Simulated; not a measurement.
**ZrBr$_{2}$F$_{2}$: single-point calculation**

The run: single-point calculation of ZrBr$_{2}$F$_{2}$, SMILES [F][Zr]([F])([Br])[Br]. Method and program: RKS rPW86-PBE/def2-mTZVPP.

The geometry comes from this level: PBE0-D4/def2-TZVP.

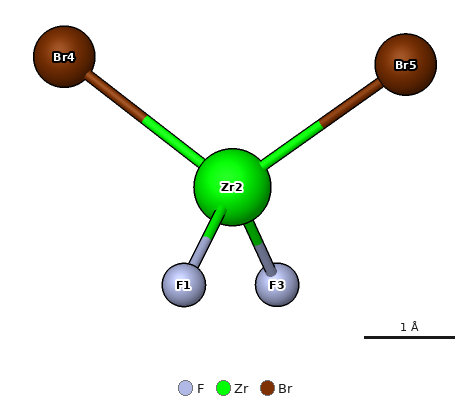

**Figure 1.** The structure (ball-and-stick view, seen at a tilt; atoms are numbered from 1 in the order of the input). Sticks mark near contacts.

**Input**
```yaml
crystal:
  periodic: [false, false, false]
  atoms:
    - {symbol: F, position_ang: [0.180769, -0.617213, 1.846919]}
    - {symbol: Zr, position_ang: [0.090097, -0.103934, 0.041026]}
    - {symbol: F, position_ang: [1.353961, -1.099256, -0.931035]}
    - {symbol: Br, position_ang: [-2.186306, -0.570647, -0.839359]}
    - {symbol: Br, position_ang: [0.611479, 2.317449, -0.158951]}
basis:
  gaussian: {orbitals: def2-mTZVPP}
hamiltonian: {xc: {name: rPW86-PBE}}
outputs: {forces: true}
output: {forces: true}
```

Launched with:
```bash
dft run in.yaml --threads 4 --pin off --events-out ev --progress --plain --max-ram 10444MiB
```

**The program's output**
```
Error: YAML parse error: error: line 12 column 1: unknown field `outputs`, expected one of crystal, accuracy, basis, kpoints, hamiltonian, magnetization, projection, total_charge, correlation, batch, efield, external_charges, scf, relax, neb, saddle, md, ramp, phonons, dielectric, real_time, elastic, magnetic_configurations, gw, evaluate, workflow, output, checkpoint, execution
  --> <input>:12:1
   |
10 |   gaussian: {orbitals: def2-mTZVPP}
11 | hamiltonian: {xc: {name: rPW86-PBE}}
12 | outputs: {forces: true}
   | ^ unknown field `outputs`, expected one of crystal, accuracy, basis, kpoints, hamiltonian, magnetization, projection, total_charge, correlation, batch, efield, external_charges, scf, relax, neb, saddle, md, ramp, phonons, dielectric, real_time, elastic, magnetic_configurations, gw, evaluate, workflow, output, checkpoint, execution
13 | output: {forces: true}
   |
```

**What the run reported**

```csv
quantity,value
outcome,refused by the program
hardware,"4 threads of Intel Xeon @ 2.50GHz, 180 GiB of memory available, shared host"
```

**Diagnosis**

The input was spoiled on purpose: key. The program refused the input: “YAML parse error: error: line 12 column 1: unknown field `outputs`, expected one of crystal, accuracy, basis, kpoints, hamiltonian, magnetization, projection, total_charge, correlation, batch, efield, external_charges, scf, relax, neb, saddle, md, ramp, phonons, dielectric, real_time, elastic, magnetic_configurations, …”
